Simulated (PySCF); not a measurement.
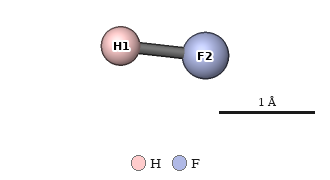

The input geometry of run A (ball-and-stick view, seen at a tilt; atoms are numbered from 1 in the order of the input).

## What a change does: single-point calculation on HF

System: HF.
Method of run A: RKS PBE-D4/def2-TZVPP, density fitting (PySCF 2.14.0).

The geometry comes from this level: PBE0-D4/def2-TZVP. Text and figures count atoms from 1; the logs count them from 0 in places.

The input, run A:
```python
import json, numpy as np
from pyscf import gto, scf, dft, mp, cc
EV, BOHR = 27.211386245988, 0.529177210903
mol = gto.M(atom="""
H -0.147326 1.161837 -0.934914
F -0.153457 1.968932 -1.376527
""", basis="def2-tzvpp", charge=0, spin=0, max_memory=8670, verbose=0)
def mean_field(mol, dm=None):
    mf = dft.RKS(mol, xc="pbe").density_fit()
    mf.conv_tol = 1e-9; mf.grids.level = 4
    mf.kernel(dm0=dm)
    if not mf.converged: mf = mf.newton().run(mf.mo_coeff, mf.mo_occ)
    assert mf.converged
    return mf
def d4(mol):
    from pyscf.dispersion.dftd4 import DFTD4Dispersion
    real = gto.M(atom=[(mol.atom_pure_symbol(i), mol.atom_coord(i)) for i in range(2)], unit='B', charge=mol.charge, spin=None, basis='def2-svp', verbose=0)
    r = DFTD4Dispersion(real, xc="pbe", atm=True).get_dispersion(grad=True); return r["energy"], r["gradient"]
def energy_and_gradient(mol, dm=None):
    mf = mean_field(mol, dm); e, g = d4(mol)
    return mf, (mf.e_tot + e) * EV, (mf.nuc_grad_method().kernel()[:2] + g) * EV / BOHR
out = {}
mf = mean_field(mol); e = d4(mol)[0]
out.update(energy=(mf.e_tot + e) * EV, converged=True, dispersion=e * EV)
out['s2'] = mf.spin_square()[0]; out['nelec'] = mol.nelec
print(f"Total energy {out['energy']:.6f} eV, <S^2> {out['s2']:.4f}")
json.dump(out, open("out.json", "w"), default=float)
```

Launched with:
```bash
OMP_NUM_THREADS=4 python run.py
```

Hardware: 4 threads of Arm Neoverse V2, 23 GiB of memory available, shared host.

Output (run A):
```
Total energy -2731.847356 eV, <S^2> 0.0000
```

For run B the input was changed thus:
```diff
-    mf = dft.RKS(mol, xc="pbe").density_fit()
+    mf = dft.RKS(mol, xc="pbe0").density_fit()
-    r = DFTD4Dispersion(real, xc="pbe", atm=True).get_dispersion(grad=True); return r["energy"], r["gradient"]
+    r = DFTD4Dispersion(real, xc="pbe0", atm=True).get_dispersion(grad=True); return r["energy"], r["gradient"]
```

Predict how the results change.

The total energies belong to different models, so their difference says nothing on which is more stable or more accurate. The functional changes from PBE to PBE0.

Output (run B):
```
Total energy -2731.863387 eV, <S^2> 0.0000
```

The two runs side by side:

| quantity | run A | run B |
| --- | --- | --- |
| outcome | converged | converged |
| total energy (hartree) | −100.393539 | −100.394128 |
| basis functions | 45 | 45 |
| wall time (shared host) | 0.9 s | 0.8 s |
